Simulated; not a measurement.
# Single-point calculation of HfRu

System: HfRu (Pm-3m, 2 atoms in the cell).
Method: DFT r2SCAN, spin-orbit coupling, plane waves, PAW.

It belongs to a series of runs on one base structure; here: volume × 1.05, atoms carried along. Figures and captions count atoms from 1; the log counts them from 0 in places.

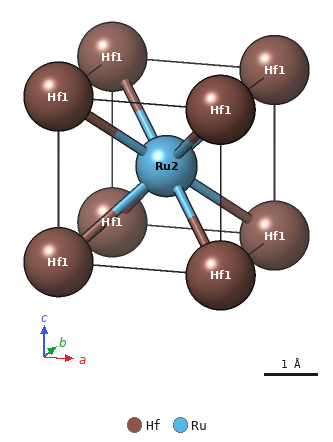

**Figure 1.** The structure (ball-and-stick view of the cell of the calculation, seen slightly off an axis; atoms are numbered from 1 in the order of the input). An atom can appear more than once, as a periodic image. Near neighbours in the periodic cell (some may lie outside the picture): Hf has 8 Ru at 2.84 Å; Ru has 8 Hf at 2.84 Å.

## Input
```yaml
crystal:
  lattice:
    - [3.2778777417, 0.0, 0.0]
    - [0.0, 3.2778777417, 0.0]
    - [0.0, 0.0, 3.2778777417]
  atoms:
    - { symbol: Hf, position: [0.0, 0.0, 0.0] }
    - { symbol: Ru, position: [0.5, 0.5, 0.5] }
basis:
  ecutwfc: 500
  ecutrho_ratio: 4
kpoints:
  mp_grid: { grid: [6, 6, 6] }
hamiltonian:
  xc: r2scan
scf:
  occupations: { method: gaussian, width: 0.05 }
output:
  forces: true
  stress: true
  eigenvalues: true
  populations: true
  topological_invariants: true
magnetization:
  noncollinear: true
  spin_orbit: true
```

Run as:
```bash
dft run input.yaml --threads 4 --pin off --max-ram 9216MiB --backend cpu --events-out ev --progress --plain --runs-dir out
```

## The program's output
```
band count auto-derived: 64 (N_el = 42.0; filled up to band 42; 52 without output.topological_invariants, output.pair_interaction, output.eigenstates.de_dk, output.active_space.bands or, under a hybrid functional, output.transmission)
Engine: dft, aarch64-unknown-linux-gnu
Pseudopotentials: kind: paw_fr
Pseudopotential: Hf, paw_fr, valence charge 26, recommended cutoff 500 eV (meta_gga), Hf.paw#standard-fr
Pseudopotential: Ru, paw_fr, valence charge 16, recommended cutoff 500 eV (meta_gga), Ru.paw#standard-fr
Functional definition: r2SCAN
  parameter k0 = 0.174
  parameter k1 = 0.065
  parameter a1 = 4.9479
  exchange = r2scan_x(k0 = k0, k1 = k1, a1 = a1)
  correlation = r2scan_c
non-collinear run that drives no moment, with spin-orbit: no starting moment large enough to seed its density (crystal.atoms[].spin), no starting occupations that ask for one, no magnetisation constraint and no magnetic field, so the semilocal B_xc is pinned to zero
Crystal: 2 atoms, lattice volume = 35.219 Å³
Basis set: ecut = 500 eV, 895 PW (Γ), exchange–correlation on 96×96×96 points (64 copies of the dense FFT grid, shifted against one another)
Bands: 64, of which v1, the nominal top of the filled ones, is band 42 counted from 1 (41 counted from 0)
Symmetry: 48 space group operations + 48 with time reversal
Magnetic group: BNS 221.93 (UNI 1595), of the structure as read, at distance tolerance 3.3e-5 Å
k-points: 20 of 216
Projection manifold: j_resolved (fully-relativistic pseudo-atomic orbitals)
Non-local potential: Hf, projectors of the file, l = 0: 3, l = 1: 4, l = 2: 4, l = 3: 6
Non-local potential: Ru, projectors of the file, l = 0: 3, l = 1: 4, l = 2: 4, l = 3: 2
PAW form: soft (Blöchl's): semilocal exchange-correlation on the pseudo side does not see the compensation charge
PAW frozen core: Hf, regenerated for the run's functional (the file was generated under x = pbe(κ = 0.804, μ = 0.2195149727645171), c = pbe(β = 0.06672455060314922))
PAW frozen core: Ru, regenerated for the run's functional (the file was generated under x = pbe(κ = 0.804, μ = 0.2195149727645171), c = pbe(β = 0.06672455060314922))
PAW one-centre angular grid: Hf, 974 points (default); XC on 224 Gauss nodes
PAW one-centre angular grid: Ru, 590 points (default); XC on 224 Gauss nodes
Initial density: superposition of atomic densities (chi_scale 0.1, normalization cell, long waves kept (reshape's long-wave potential 0.00 eV rms))
Initial wavefunctions: pseudopotential atomic-orbital guess
Functional: x = r2scan, c = r2scan; τ floored in thin density (d = 2e-4 eV/Å³)
SCF iter   1: F=—  HF=-21600.192470 eV  |F-HF|=—  |Δ(HF+E_count)|=         —  Δρ=2.99e-1  dr2=5.66e1  dr2_τ=6.74e-1  dr2_m=0.00e0 (ungated)  ethr=3.10e-3  |M|=0.00e0 ∫|m|=0.00e0 μB  |m|>n=0.0e0 m-floor=0.0e0 τ_xc=0.0e0  β_m=0.30  ⟨swp⟩=5.5  Hψ=2670  notcnv=0  defer=134
preconditioner: auto → Kerker (q_TF=auto, 2.810 Å⁻¹)  [metal: Δε(μ)=0.014 eV  Ē_g=20.558 eV  σ=0.050 eV  W_gap=0.16  n_scr=18 (ndim 8)  ℏωp=34.3 eV  f_vac=0.000  D(μ)=1.88/eV (n_scr^D=18)]
spin=Noncollinear: Kerker preconditioning applied to the charge; magnetization (m_x, m_y, m_z) channels mix plain (no charge-response kernel on spin).
SCF iter   2: F=—  HF=-21593.222399 eV  |F-HF|=—  |Δ(HF+E_count)|=    6.97e0  Δρ=7.92e-2  dr2=2.60e0  dr2_τ=3.21e-1  dr2_m=0.00e0 (ungated)  ethr=3.10e-3  |M|=0.00e0 ∫|m|=0.00e0 μB  |m|>n=0.0e0 m-floor=0.0e0 τ_xc=0.0e0  β_m=0.34  ⟨swp⟩=2.6  Hψ=1260  notcnv=0  defer=306
preconditioner: auto → Resta (q_TF=auto, 2.810 Å⁻¹)  ε∞=4.2  [insulator: Δε(μ)=0.210 eV  Ē_g=19.185 eV  σ=0.050 eV  W_gap=0.52  n_scr=18 (ndim 8)  ℏωp=34.3 eV  f_vac=0.000  D(μ)=0.70/eV (n_scr^D=0)  ε∞_Penn≈4.2]
spin=Noncollinear: Resta preconditioning applied to the charge; magnetization (m_x, m_y, m_z) channels mix plain (no charge-response kernel on spin).
SCF iter   3: F=—  HF=-21593.252876 eV  |F-HF|=—  |Δ(HF+E_count)|=   3.05e-2  Δρ=3.04e-2  dr2=1.24e-1  dr2_τ=5.05e-3  dr2_m=0.00e0 (ungated)  ethr=3.10e-3  |M|=0.00e0 ∫|m|=0.00e0 μB  |m|>n=0.0e0 m-floor=0.0e0 τ_xc=0.0e0  β_m=0.42  ⟨swp⟩=2.2  Hψ=829  notcnv=0  defer=318
SCF iter   4: F=—  HF=-21593.375057 eV  |F-HF|=—  |Δ(HF+E_count)|=   1.22e-1  Δρ=1.74e-2  dr2=7.27e-2  dr2_τ=1.89e-3  dr2_m=0.00e0 (ungated)  ethr=2.94e-4  |M|=0.00e0 ∫|m|=0.00e0 μB  |m|>n=0.0e0 m-floor=0.0e0 τ_xc=0.0e0  β_m=0.60  ⟨swp⟩=2.2  Hψ=1057  notcnv=0  defer=308
SCF iter   5: F=—  HF=-21593.417859 eV  |F-HF|=—  |Δ(HF+E_count)|=   4.28e-2  Δρ=4.39e-3  dr2=6.28e-3  dr2_τ=7.84e-5  dr2_m=0.00e0 (ungated)  ethr=1.73e-4  |M|=0.00e0 ∫|m|=0.00e0 μB  |m|>n=0.0e0 m-floor=0.0e0 τ_xc=0.0e0  β_m=0.80  ⟨swp⟩=2.0  Hψ=977  notcnv=0  defer=308
SCF iter   6: F=—  HF=-21593.417971 eV  |F-HF|=—  |Δ(HF+E_count)|=   1.12e-4  Δρ=9.99e-4  dr2=4.23e-4  dr2_τ=4.01e-5  dr2_m=0.00e0 (ungated)  ethr=1.50e-5  |M|=0.00e0 ∫|m|=0.00e0 μB  |m|>n=0.0e0 m-floor=0.0e0 τ_xc=0.0e0  β_m=0.75  ⟨swp⟩=2.0  Hψ=828  notcnv=0  defer=308
SCF iter   7: F=—  HF=-21593.417855 eV  |F-HF|=—  |Δ(HF+E_count)|=   1.16e-4  Δρ=3.27e-4  dr2=4.24e-5  dr2_τ=5.34e-7  dr2_m=0.00e0 (ungated)  ethr=1.01e-6  |M|=0.00e0 ∫|m|=0.00e0 μB  |m|>n=0.0e0 m-floor=0.0e0 τ_xc=0.0e0  β_m=0.87  ⟨swp⟩=2.0  Hψ=879  notcnv=0  defer=308
SCF iter   8: F=—  HF=-21593.417878 eV  |F-HF|=—  |Δ(HF+E_count)|=   2.28e-5  Δρ=2.16e-4  dr2=1.21e-5  dr2_τ=4.11e-7  dr2_m=0.00e0 (ungated)  ethr=1.01e-7  |M|=0.00e0 ∫|m|=0.00e0 μB  |m|>n=0.0e0 m-floor=0.0e0 τ_xc=0.0e0  β_m=0.89  ⟨swp⟩=2.2  Hψ=899  notcnv=0  defer=308
SCF iter   9: F=—  HF=-21593.417876 eV  |F-HF|=—  |Δ(HF+E_count)|=   1.80e-6  Δρ=7.37e-5  dr2=2.66e-6  dr2_τ=4.34e-8  dr2_m=0.00e0 (ungated)  ethr=2.89e-8  |M|=0.00e0 ∫|m|=0.00e0 μB  |m|>n=0.0e0 m-floor=0.0e0 τ_xc=0.0e0  β_m=0.95  ⟨swp⟩=2.0  Hψ=857  notcnv=0  defer=308
SCF iter  10: F=-21593.417876 eV  HF=-21593.417876 eV  |F-HF|=4.37e-8  |Δ(HF+E_count)|=   4.20e-7  Δρ=1.08e-5  dr2=6.44e-8  dr2_τ=1.05e-9  dr2_m=0.00e0 (ungated)  ethr=2.38e-10  |M|=0.00e0 ∫|m|=0.00e0 μB  |m|>n=0.0e0 m-floor=0.0e0 τ_xc=0.0e0  ⟨swp⟩=9.6  Hψ=3595  notcnv=0
Converged-ψ floor refinement (derivative, response, wavefunction or occupation consumer): ⟨swp⟩=5.8  Hψ=4639  notcnv=0
SCF 1 converged in 10 iterations: F = -21593.417876 eV  dr2 = 6.44e-8
  greatest PAW one-centre occupation: 0.997 electrons in one spin orbital (limit 2), on the Hf atom at site 0 (counted from 0), in its partial waves of l = 3
```

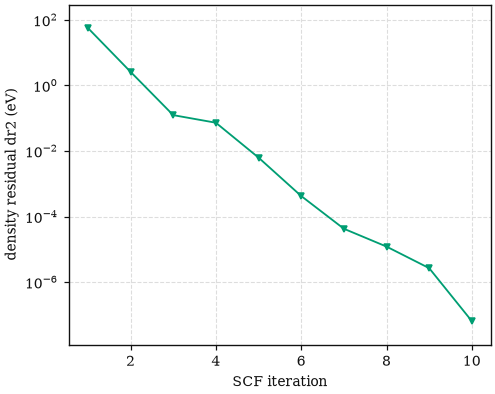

**Figure 2.** Convergence of the self-consistent field: density residual dr2 against the SCF iteration. The residual falls at every step.

```
NSCF: frozen V_eff on 10 k-points
SCF converged after 10 iterations
Magnetization: |M| = 0.0000 μB,  M = (+0.0000, +0.0000, +0.0000) μB
Absolute magnetization: 0.0000 μB (∫|m|)
  site 0: m = (+0.0000, +0.0000, +0.0000) μB, |m| = 0.0000 μB  (R = 1.17 Å)
  site 1: m = (+0.0000, +0.0000, +0.0000) μB, |m| = 0.0000 μB  (R = 1.17 Å)
Free energy (F): -21593.417876 eV
Harris-Foulkes:  -21593.417876 eV  (|F-HF|=4.37e-8)
Internal energy: -21593.416108 eV  (E = F + TS)
E sigma→0 (E₀):  -21593.416992 eV
Entropy (-TS):   -0.001768 eV (-0.884 meV/atom)
Fermi energy:    21.809870 eV
--- Per-component energies (eV) ---
  E_band       = -31.743407
  E_kinetic    = 937.149418
  E_local      = -6240.185576  (includes V_loc(G=0)·N_el)
  E_nonlocal   = -906.505410
  E_hartree    = 2756.570397
  E_xc         = -467.299972
  E_vxc        = -560.040161  (∫ρ·V_xc dr)
  E_paw        = -10399.319421  (= ΣΔE_a)
  E_vpaw       = 1191.421453  (= ΣTr[D̂ρ^β])
  E_aug_tail   = 0.000091  (compensation charges beyond the density's cutoff)
  E_vtau       = 33.279240  (kinetic-family band-sum trace: ∫τ·v_τ [+ j·A + Jᵃ·Aᵃ] dr)
  E_ewald      = -7273.831762
  E_core_change = 0.006127  (= ΣΔE_core)
  E_smearing   = -0.001768  (= −TS)
  E_closure    = 0.000000  (closes the sum)
  Σ components = -21593.417876   (vs F -21593.417876, Δ=0.00e0)
--- Forces (eV/Å), atoms counted from 1 ---
  atom   1  Hf    -0.00000000     0.00000000    -0.00000000
  atom   2  Ru     0.00000000    -0.00000000    -0.00000000
  max |Σ_I F_I| component: 1.42e-29 eV/Å
--- Stress (GPa, compression-positive) ---
       -7.946565       0.000000       0.000000
       -0.000000      -7.946565       0.000000
        0.000000       0.000000      -7.946565
  P = ⅓ Tr σ = -7.9466 GPa (-79.466 kbar)
--- Band table (eV; the first three rows and the last of 20) ---
  k-point 0: bands = ["-53.1019", "-53.1019", "-42.1058", "-42.1058", "-24.6156", "-24.6156", "-21.2719", "-21.2719", "-21.2719", "-21.2719", "-15.6706", "-15.6706", "-7.8841", "-7.8841", "-7.8841", "-7.8841", "8.5289", "8.5289", "8.5289", "8.5289", "8.5309", "8.5309", "10.2744", "10.2744", "10.2744", "10.2744", "10.2821", "10.2821", "10.2837", "10.2837", "13.5768", "13.5768", "16.8352", "16.8352", "16.8352", "16.8352", "19.8743", "19.8743", "19.8743", "19.8743", "20.0993", "20.0993", "23.9213", "23.9213", "23.9213", "23.9213", "27.1744", "27.1744", "27.1744", "27.1744", "27.6364", "27.6364", "29.1419", "29.1419", "30.5212", "30.5212", "30.5212", "30.5212", "37.2194", "37.2194", "37.2296", "37.2296", "37.2296", "37.2296"]
  k-point 1: bands = ["-53.1005", "-53.1005", "-42.1028", "-42.1028", "-24.6190", "-24.6190", "-21.2845", "-21.2845", "-21.2688", "-21.2688", "-15.6872", "-15.6872", "-7.9584", "-7.9584", "-7.8811", "-7.8811", "8.5272", "8.5272", "8.5282", "8.5282", "8.5299", "8.5299", "10.2719", "10.2719", "10.2730", "10.2730", "10.2797", "10.2797", "10.2830", "10.2830", "14.1662", "14.1662", "17.1233", "17.1233", "17.2228", "17.2228", "19.7936", "19.7936", "19.9050", "19.9050", "20.1542", "20.1542", "23.2879", "23.2879", "24.0652", "24.0652", "25.4293", "25.4293", "25.8098", "25.8098", "27.0175", "27.0175", "28.6231", "28.6231", "31.9729", "31.9729", "32.7659", "32.7659", "37.1325", "37.1325", "38.2387", "38.2387", "38.2564", "38.2564"]
  k-point 2: bands = ["-53.0978", "-53.0978", "-42.0967", "-42.0967", "-24.6258", "-24.6258", "-21.3096", "-21.3096", "-21.2628", "-21.2628", "-15.7209", "-15.7209", "-8.1019", "-8.1019", "-7.8750", "-7.8750", "8.5236", "8.5236", "8.5271", "8.5271", "8.5280", "8.5280", "10.2646", "10.2646", "10.2674", "10.2674", "10.2754", "10.2754", "10.2879", "10.2879", "15.7066", "15.7066", "17.8852", "17.8852", "17.8953", "17.8953", "19.6669", "19.6669", "19.8617", "19.8617", "20.4531", "20.4531", "21.8900", "21.8900", "23.6059", "23.6059", "23.7391", "23.7391", "24.0605", "24.0605", "26.3143", "26.3143", "27.5592", "27.5592", "35.4320", "35.4320", "36.2788", "36.2788", "37.0532", "37.0532", "37.8256", "37.8256", "38.8082", "38.8082"]
  k-point 19: bands = ["-53.0867", "-53.0867", "-42.0649", "-42.0649", "-24.6658", "-24.6658", "-21.3404", "-21.3404", "-21.3404", "-21.3404", "-15.8368", "-15.8368", "-8.2280", "-8.2280", "-8.2280", "-8.2280", "8.5278", "8.5278", "8.5278", "8.5278", "8.5349", "8.5349", "10.2668", "10.2668", "10.2802", "10.2802", "10.2866", "10.2866", "10.2866", "10.2866", "18.2170", "18.2170", "18.5910", "18.5910", "18.5910", "18.5910", "19.7931", "19.7931", "19.8753", "19.8753", "19.8753", "19.8753", "21.8493", "21.8493", "21.8493", "21.8493", "28.0086", "28.0086", "28.0086", "28.0086", "28.6955", "28.6955", "30.6277", "30.6277", "30.9180", "30.9180", "31.6889", "31.6889", "31.6889", "31.6889", "35.2429", "35.2429", "35.2429", "35.2429"]
--- Löwdin populations: 2 sites ---
  site symbol       q [e]
     0     Hf     25.6747
     1     Ru     16.1196
  spilling = 0.004897 (of n_electrons = 42.000000)
--- Topological invariants of the lowest 42 bands, as many as the electrons (of this functional, at the state reached) ---
  no Z2 indices: the filled and the empty bands are not found separated everywhere
  by the parities at the time-reversal-invariant momenta: Z2 = 1;(000), z4 = 1, if the filled and the empty bands are apart between them
  bands 42 and 43 are not found separated in these cells of the mesh, within one of each symmetry-equivalent set of those that the search began with, neighbours on one line: 1
    smallest gap kept 0.0011 eV, known to 1.2e-3 eV, at k = (0.1799, 0.5000, 0.4999) in reciprocal vectors, cells: 1
  where that gap is no wider than the gaps at the run's k-points are known to, converge the SCF further (scf.convergence.dr2_threshold)
  smallest direct gap kept (no minimum is searched for): 0.0011 eV, known to 1.2e-3 eV, at k = (0.1799, 0.5000, 0.4999) in reciprocal vectors
  plane       ν
  k1 = 0      1
  k1 = 1/2    –   in a cell that reaches it, or an image of one, bands 42 and 43 are not found separated: smallest gap kept 0.0011 eV, known to 1.2e-3 eV, at k = (0.1799, 0.5000, 0.4999) in reciprocal vectors
  k2 = 0      1
  k2 = 1/2    –   in a cell that reaches it, or an image of one, bands 42 and 43 are not found separated: smallest gap kept 0.0011 eV, known to 1.2e-3 eV, at k = (0.1799, 0.5000, 0.4999) in reciprocal vectors
  k3 = 0      1
  k3 = 1/2    –   in a cell that reaches it, or an image of one, bands 42 and 43 are not found separated: smallest gap kept 0.0011 eV, known to 1.2e-3 eV, at k = (0.1799, 0.5000, 0.4999) in reciprocal vectors
```

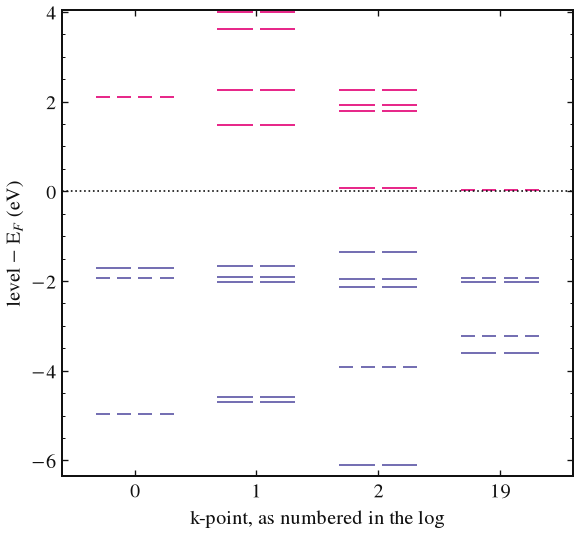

**Figure 3.** Kohn–Sham levels near the Fermi level (dotted) at the few k-points that the log prints; levels within 0.02 eV of each other stand side by side. The system is metallic on the full mesh.

## Results in brief

| quantity | value |
| --- | --- |
| outcome | converged |
| space group (tolerance 0.01 Å) | Pm-3m (221) |
| electrons treated | 42 |
| free energy | −21593.4179 eV |
| Fermi energy | 21.810 eV |
| gap on the k-point mesh | none (metallic) |
| net moment of the cell | 0.00 μB |
| integrated absolute moment | 0.00 μB |
| pressure | −7.95 GPa |
| largest force (length of the vector) | under 0.001 eV/Å |
| hardware | 4 threads of Arm Neoverse V2, 24 GiB of memory available, shared host |
| wall time | 25 s (CPU time 88 s) |
| peak memory | 0.77 GiB |

The cell is under a tension of 7.9 GPa at this level, so it is not at its equilibrium volume.
